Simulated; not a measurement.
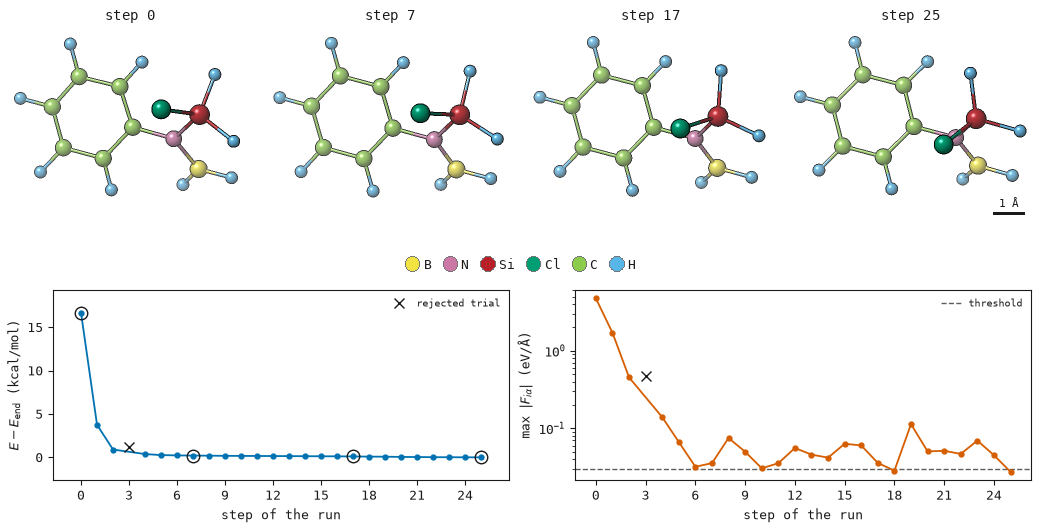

Frames of a relaxation of C6H9BClNSi (coarse preliminary run), marked on the history of the run. Style: ball-and-stick. Shown at a tilt.

The start comes from a force field.

The calculation used RKS PBE-D4/def2-SVP.

The input:
```yaml
crystal:
  periodic: [false, false, false]
  atoms:
    - {symbol: B, position_ang: [2.548000, 0.672100, -0.350400]}
    - {symbol: N, position_ang: [1.031600, 0.554400, -0.772700]}
    - {symbol: Si, position_ang: [0.547700, 1.026800, -2.462900]}
    - {symbol: Cl, position_ang: [-1.253300, 1.901100, -2.453700]}
    - {symbol: C, position_ang: [0.078500, -0.039500, 0.108600]}
    - {symbol: C, position_ang: [-0.005600, 0.414700, 1.462200]}
    - {symbol: C, position_ang: [-0.913300, -0.166500, 2.338600]}
    - {symbol: C, position_ang: [-1.762500, -1.154100, 1.875500]}
    - {symbol: C, position_ang: [-1.724900, -1.591200, 0.599600]}
    - {symbol: C, position_ang: [-0.794000, -1.042200, -0.294300]}
    - {symbol: H, position_ang: [3.279800, 1.172300, -1.093300]}
    - {symbol: H, position_ang: [2.884200, 0.367700, 0.720100]}
    - {symbol: H, position_ang: [0.530800, -0.142100, -3.322600]}
    - {symbol: H, position_ang: [1.521200, 2.011700, -2.960400]}
    - {symbol: H, position_ang: [0.643900, 1.168900, 1.830800]}
    - {symbol: H, position_ang: [-0.992100, 0.205400, 3.379000]}
    - {symbol: H, position_ang: [-2.512500, -1.581000, 2.557300]}
    - {symbol: H, position_ang: [-2.405500, -2.369200, 0.223800]}
    - {symbol: H, position_ang: [-0.743600, -1.413800, -1.328800]}
basis:
  gaussian: {orbitals: def2-SVP}
hamiltonian: {xc: pbe, dispersion: d4}
relax: {f_tol: 0.03, max_steps: 200}
```

Command:
```bash
dft run in.yaml --threads 4 --pin off --events-out ev --progress --plain --max-ram 66560MiB --backend cuda --devices 0, --max-vram 37GiB
```

Question: Describe the path.

Answer: The largest move after the best rigid fit is that of Cl4, 1.15 Å. Largest moves by element: Cl 1.15 Å, H 0.94 Å, C 0.31 Å, Si 0.18 Å, N 0.12 Å, B 0.12 Å. Among the contacts that change: B1–N2 1.578 → 1.419 Å, Si3–Cl4 2.002 → 2.080 Å, B1–H11 1.157 → 1.216 Å, C8–C9 1.349 → 1.403 Å. Among the angles between lasting bonds that change: Si3–N2–C5 120.2° → 116.9°, Cl4–Si3–H13 110.1° → 107.1°, C7–C8–C9 122.1° → 119.6°. Among other motions, torsion angles change about N2–Si3 by about 30°. Over 24 accepted moves (25 points after the start) the energy falls by 16.7 kcal/mol. The largest force component goes from 4.7 to 0.028 eV/Å. The line search rejected the trial step at point 3 of the run, counted from 0. The forces were under the threshold at step 18 (counted from 0), but the run went on from there. From step 0 to 7: H14 moves most (0.23 Å), energy −16.5 kcal/mol. From step 7 to 17: Cl4 moves most (0.50 Å), energy −0.10 kcal/mol. From step 17 to 25: Cl4 moves most (0.53 Å), energy −0.10 kcal/mol.

```
step  E − E(0), kcal/mol  largest force component, eV/Å      note
   0                0.00                         4.7357          
   1              -12.92                         1.7088          
   2              -15.76                         0.4546          
   3              -15.48                         0.4742  rejected
   4              -16.28                         0.1397          
   5              -16.40                         0.0668          
   6              -16.44                         0.0320          
   7              -16.46                         0.0357          
   8              -16.47                         0.0752          
   9              -16.49                         0.0501          
  10              -16.50                         0.0306          
  11              -16.51                         0.0356          
  12              -16.51                         0.0559          
  13              -16.52                         0.0460          
  14              -16.53                         0.0420          
  15              -16.54                         0.0635          
  16              -16.55                         0.0603          
  17              -16.56                         0.0359          
  18              -16.58                         0.0286          
  19              -16.59                         0.1136          
  20              -16.61                         0.0506          
  21              -16.63                         0.0515          
  22              -16.64                         0.0469          
  23              -16.65                         0.0697          
  24              -16.66                         0.0452          
  25              -16.66                         0.0276
```

The run behind this (19 atoms in its input) took 37 s (wall time) on one NVIDIA H100 GPU, with 4 threads of AMD EPYC 7R13. The host and GPU were shared, so the time is rough. The program was a development build.
